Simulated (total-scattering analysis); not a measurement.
# Partial pair functions of disordered BeF₂

Disordered BeF₂ at 1100 K, in a periodic box of 72 atoms; ab initio molecular dynamics, DFT, PBE, plane waves, PAW, Langevin thermostat, no spin, fixed volume, run in the unnamed code. The density is 1.95 g/cm³, the mean pressure 0.9 GPa. All curves are averages over 1.3 ps. Such a short run of a small cell gives bond lengths well, but not slow rearrangements or the number of rare bonds. How it was made: a classical melt of SiO2 with the elements renamed and the cell rescaled, rescaled to the set density and run at 1430 K first.

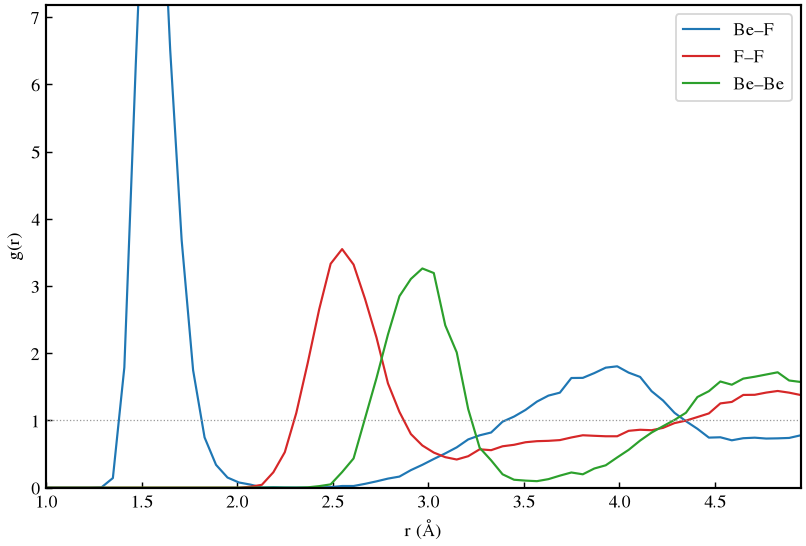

The first peak of Be–F runs out of the frame, up to g = 10. The Be–F curve has its first peak at 1.56 Å and its first minimum at 2.22 Å. Counting up to there gives 4.00 F atoms around each Be. The count from the other side follows from the composition: 4.00 × 0.333/0.667 = 2.00 Be around each F. Between this shell and the next g(r) falls nearly to zero, so the count doesn't depend on the exact end. F–F and Be–Be pairs mostly aren't bonded: their first peaks are distances between second neighbours. Where g is still large at the end of a shell, the count depends much on where that end is set.

```
pair a–b  first peak (Å)  end of the first shell (Å)  g there  b around a  a around b
    Be–F            1.56                        2.22     0.01        4.00        2.00
     F–F            2.56                        3.16     0.46        6.82        6.82
   Be–Be            2.97                        3.56     0.12        4.03        4.03
```

Unless a measurement is named, the values are calculated.

Measured cost: 87 min on 4 threads of Arm Neoverse V1, shared host (unnamed code, dynamics of 1172 steps, PBE, BeF2, 72 atoms, k-mesh 1×1×1, cutoff 420 eV).
